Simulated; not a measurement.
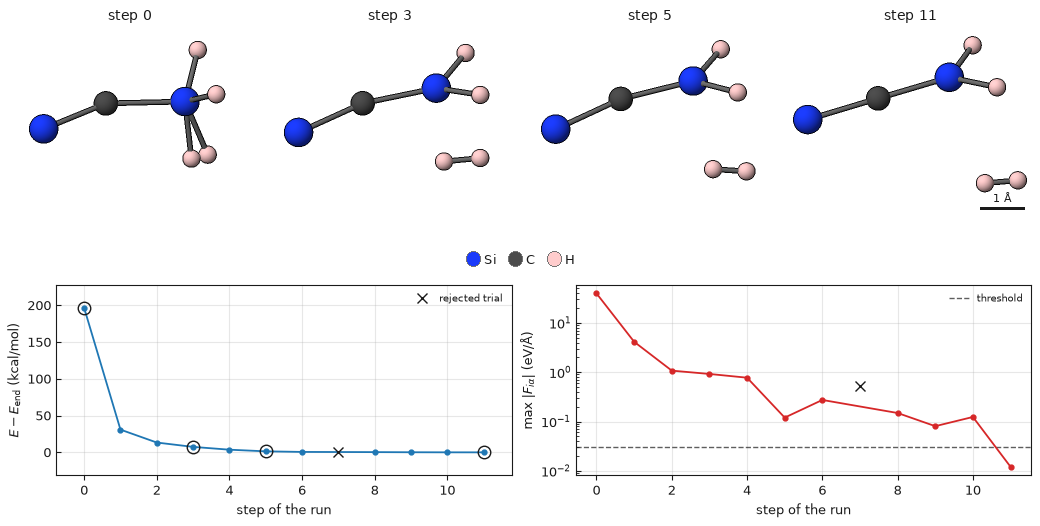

Frames of a relaxation of CH4Si2, marked on the history of the run. A ball-and-stick model, seen at a tilt.

Computed with an electronic-structure code, RKS PBE-D4/def2-SVP. Set-up: force threshold 0.03 eV/Å; at most 250 steps.

Question: What happens along the run?

Answer: The atom that moves furthest after the best rigid fit is an H atom (0.99 Å). By element the largest moves are H 0.99 Å, Si 0.75 Å, C 0.41 Å. Near-neighbour distances that change, for instance: H–Si 1.487 → 3.173 Å, H–Si 1.420 → 2.864 Å, H–H 0.410 → 0.770 Å, C–Si 1.825 → 1.713 Å. Bonds break: H–Si (1.42 → 2.86 Å), H–Si (1.49 → 3.17 Å). Bond angles that change, for instance: Si–C–Si 155.8° → 179.7°, C–Si–H 106.3° → 124.8°, C–Si–H 112.4° → 124.8°. The energy falls by 196.5 kcal/mol in 10 accepted moves (11 points after the start). Largest force component: 40 eV/Å at the start, 0.012 eV/Å at the end. The line search rejected the trial step at point 7 of the run, counted from 0. Cost: 13 s on 2 threads of Arm Neoverse V1, on a shared host. From step 0 to 3: a Si atom moves most (0.40 Å), energy −189.1 kcal/mol. From step 3 to 5: an H atom moves most (0.39 Å), energy −6.04 kcal/mol. From step 5 to 11: an H atom moves most (0.46 Å), energy −1.38 kcal/mol.
